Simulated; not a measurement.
**CH₄BF₃: geometry relaxation (part 4 of 4)**

The same run, continued: CH₄BF₃ (disordered cell, 36 atoms in the cell); DFT PBE, scalar-relativistic, plane waves, PAW, no spin polarisation; cutoff 420 eV, 1×1×1 k-mesh, Fermi–Dirac smearing of 0.05 eV. It belongs to a series of runs on one base structure; here: start relaxed.

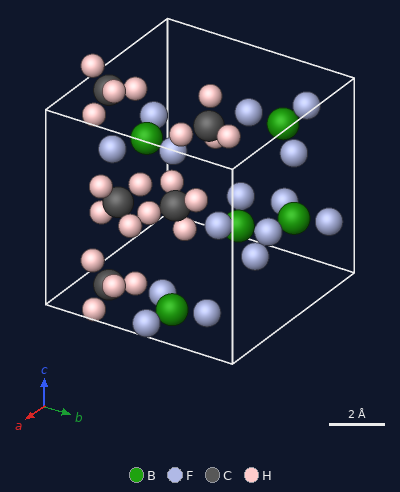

Fig. 1: The geometry at step 13 of the log (spheres-only view of the cell of the calculation, seen at an oblique angle).

Trajectory as extended XYZ, continued
```
36
Lattice="8.1433 0.0000 0.0000 0.0000 8.1433 0.0000 0.0000 0.0000 8.1433" Properties=species:S:1:pos:R:3:forces:R:3 step=13 energy=-11598.46459
B     4.4618    6.0000    3.3903   -0.1207   0.0214  -0.0653
F     5.6554    5.9189    3.9483    0.0923  -0.0006   0.0229
F     4.3010    6.6249    2.2344    0.0299  -0.0158   0.0308
F     3.4191    5.4262    3.9745   -0.0029  -0.0075   0.0032
B     3.0213    1.0638    4.8697   -0.0747   0.0126  -0.0339
F     3.2452    2.3639    4.8511   -0.0254  -0.0308   0.0257
F     4.0247    0.2217    4.6379   -0.0100  -0.0146   0.0154
F     1.8138    0.5846    5.1203    0.1056   0.0301   0.0149
B     8.1957    5.5457    1.5061    0.0516   0.0235  -0.0789
F     7.7810    6.8005    1.5557   -0.0203  -0.0189   0.0383
F     9.4911    5.2742    1.4619   -0.0532  -0.0169   0.0244
F     7.3121    4.5560    1.4755    0.0414   0.0350   0.0145
B     0.6948    5.4902    5.7464    0.0453   0.0452   0.1874
F     1.1202    4.2741    6.0518   -0.0524   0.1421   0.0884
F     0.5210    6.4000    6.7063    0.0100  -0.2894  -0.2615
F     0.4404    5.7940    4.4854   -0.0397   0.0930   0.0045
C     1.7985    1.5185    1.6149    0.0370  -0.0164   0.0566
H     1.8652    2.4621    2.1726    0.0053  -0.0851  -0.0403
H     2.7715    1.0067    1.6177   -0.1029   0.0556   0.0057
H     1.5144    1.7389    0.5799    0.0066   0.0021   0.0025
H     1.0354    0.8691    2.0617    0.0638   0.0613  -0.0191
C     5.5596    1.0752    8.0847    0.0149  -0.0085  -0.0013
H     6.2672    1.7527    8.5755   -0.0047  -0.0084  -0.0026
H     5.3481    0.2279    8.7443    0.0121   0.0156  -0.0067
H     5.9975    0.7108    7.1488   -0.0046   0.0041   0.0101
H     4.6326    1.6202    7.8736    0.0087  -0.0061   0.0001
C     4.6860    4.8644    7.3351   -0.0154   0.0018  -0.0456
H     4.1957    4.6044    8.2793    0.0038   0.0038  -0.0222
H     4.9846    5.9191    7.3609   -0.0100  -0.0603  -0.0125
H     3.9903    4.6959    6.5047    0.0482   0.0093   0.0580
H     5.5683    4.2280    7.1987   -0.0357   0.0419   0.0118
C     6.9117    2.3629    4.4234   -0.1091   0.0746  -0.2235
H     6.7833    1.5455    3.6891    0.0113   0.2602   0.2308
H     7.5257    2.0093    5.2577    0.0062  -0.0146  -0.0117
H     5.9270    2.6845    4.8044    0.2609  -0.0758  -0.1432
H     7.4173    3.2142    3.9334   -0.1733  -0.2633   0.1221
```

Results in brief

```csv
quantity,value
outcome,converged
electrons treated,128
free energy,−11598.4646 eV
Fermi energy,−1.521 eV
gap on the k-point mesh,7.20 eV
final volume,540.00 Å³
largest force (length of the vector) at the end,0.390 eV/Å
hardware,"1 thread of AMD EPYC (Zen 3), 16 GiB of memory available, shared host"
wall time,38 s
peak memory,0.69 GiB
```

The program warns: the exchange-correlation potential is rough where the density is thin. The input asks for low accuracy. The k-point mesh may be coarse for a cell of this size, so the results may not be converged.
